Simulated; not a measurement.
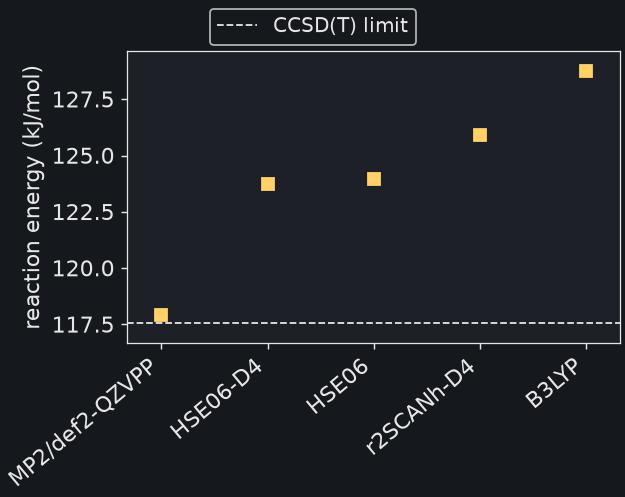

Electronic reaction energy of SbH₂OBr ([OH][SbH][Br]) + CH₄ (C) → CH₅OSb ([CH3][SbH][OH]) + HBr (Br) (SMILES in brackets) at several levels (functionals in def2-TZVPP unless a basis is named), isolated molecules at PBE0-D4 triple-zeta geometries, minima by their frequencies, no zero-point or thermal terms. The line is frozen-core CCSD(T) at the basis limit (MP2 extrapolated from triple and quadruple zeta, plus CCSD(T) less MP2 in a smaller set). No dispersion term is added to HSE06 and B3LYP. The distance of MP2/def2-QZVPP to the limit includes basis error. Core potentials past Kr. The limit lies 9.4 kJ/mol from CCSD(T)/def2-TZVPP, so the line itself is uncertain by a part of that.

### What range do the values span, the line included?

From 117.6 kJ/mol (CCSD(T) limit) to 128.7 kJ/mol (B3LYP).

### Give the values.

| level | kJ/mol | less CCSD(T) limit |
| --- | --- | --- |
| MP2/def2-QZVPP | 117.9 | 0.3 |
| HSE06-D4 | 123.8 | 6.2 |
| HSE06 | 124.0 | 6.4 |
| r2SCANh-D4 | 125.9 | 8.3 |
| B3LYP | 128.7 | 11.2 |
| CCSD(T) limit | 117.6 | 0.0 |

Caveats: no scalar relativity up to krypton; outer-core shells are correlated without core-valence functions, which makes the correlated values less sure; spin-orbit coupling is left out, and with Sb it can shift these values.
